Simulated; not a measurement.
# C₂H₂GeN₂: what the fields show

The calculation's input:

```
crystal:
  periodic: [false, false, false]
  atoms:
    - {symbol: Ge, position_ang: [-0.498186, 0.013607, -0.356473]}
    - {symbol: C, position_ang: [-0.453279, -0.013593, 1.558378]}
    - {symbol: N, position_ang: [-0.467219, -0.022997, 2.722258]}
    - {symbol: C, position_ang: [1.326944, -0.014216, -0.937525]}
    - {symbol: N, position_ang: [2.426037, -0.030344, -1.320432]}
    - {symbol: H, position_ang: [-1.141794, 1.314908, -0.814510]}
    - {symbol: H, position_ang: [-1.192504, -1.247365, -0.851707]}
basis:
  gaussian: {orbitals: def2-TZVP, initial_orbitals: start.molden}
hamiltonian: {xc: pbe0, dispersion: d4}
scf: {omitted_lower_state_checks: [starts]}
output: {forces: true, orbitals: {seedname: orbitals}}
```

Command:

```sh
dft run in.yaml --threads 2 --pin off --events-out ev --progress --plain --max-ram 4352MiB
```

Geometry: r2SCAN-D4/def2-SVP; not at a stationary point (largest force 1.6 eV/Å).

Theory: RKS PBE0-D4/def2-TZVP.

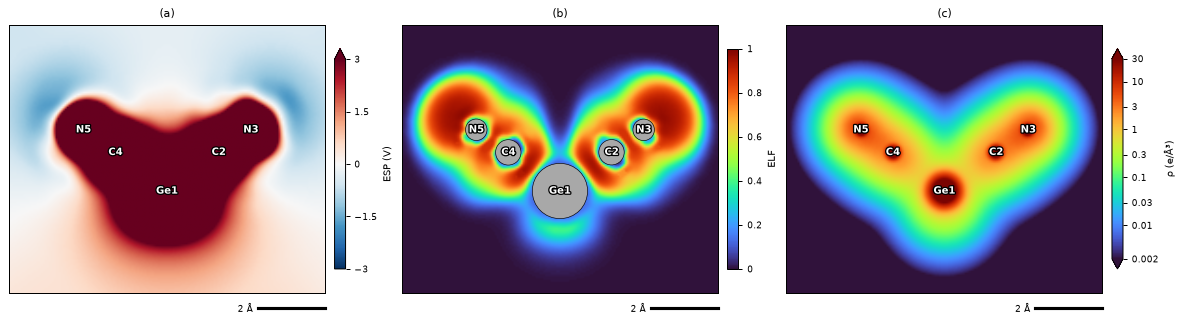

Figure 1. (a) electrostatic potential; (b) electron localisation function; (c) total electron density on the plane of atoms C2, Ge1 and C4. Grey discs cover the atomic cores in the ELF map.

### What does the map show?

- The plane passes through Ge, C and N nuclei.
- C–N (1.16 Å): the density is about 3.6 e/Å³ at the midpoint; the ELF peaks at about 0.90 between the atoms (a short, multiple covalent bond).
- C–Ge (1.92 Å): ρ is about 0.88 e/Å³ halfway; the ELF peaks at about 0.95 in the valence shell of C, 0.7 Å from its nucleus, and is about 0.65 at the midpoint.
- The ELF also peaks beside N3 and N5, away from the bonds: lone-pair regions.
- In this plane, outside the dense part of the molecule, the potential is most negative (−1.7 V) near N3 and N5.

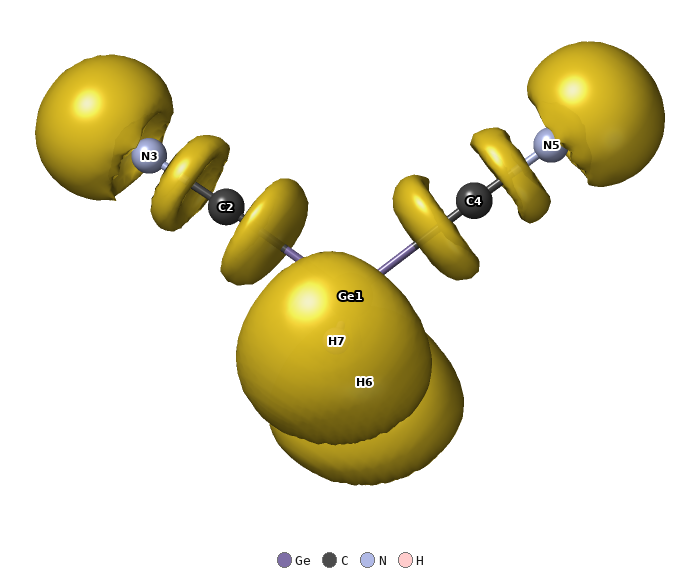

Figure 2. Isosurface of the ELF at 0.8 (yellow), seen at a tilt. Only the valence region is drawn (cores and ρ < 0.01 e/Å³ removed).

### Describe the localisation domains.

The ELF exceeds this value in two regions between bonded C–N atoms (shared pairs), two regions around hydrogen nuclei, two lobes of the valence shell of C pointing towards Ge (polar bonds) and two lobes on N, pointing away from the bonds (lone pairs).

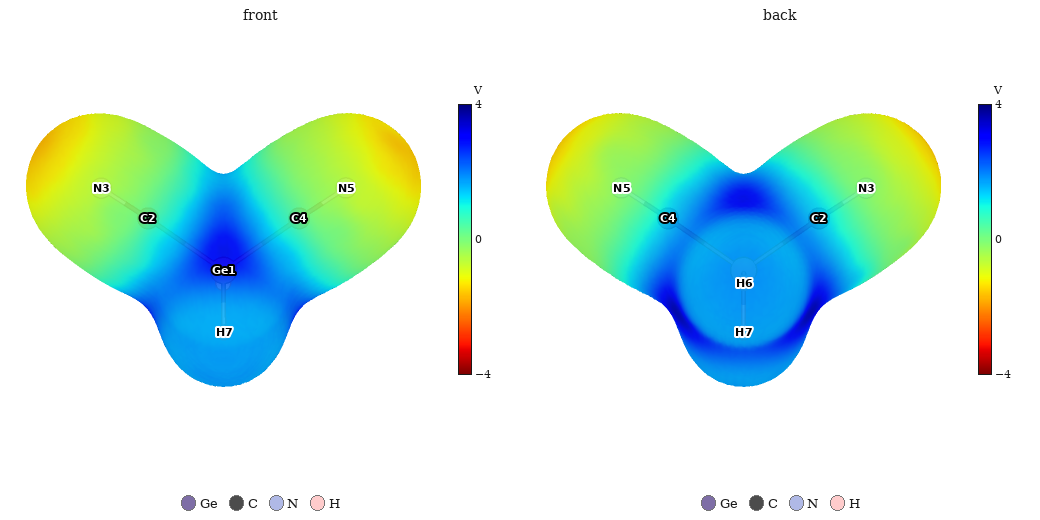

Figure 3. The molecular electrostatic potential painted on the density surface at 0.004 e/bohr³, seen from the front and from behind; the colour scale runs from red (negative) to blue (positive).

### Which sites attract a positive test charge, and which a negative one?

A positive charge is drawn to the negative regions and a negative charge to the positive ones. The most negative region (about −1.6 V) lies over N3 and N5, the most positive (about +3.5 V) over Ge1.

Cost: the PBE0-D4/def2-TZVP single point behind this (7 atoms in its input) took 3.9 s of wall time on 2 threads of Arm Neoverse V2. The host was shared, and the program was a development build.
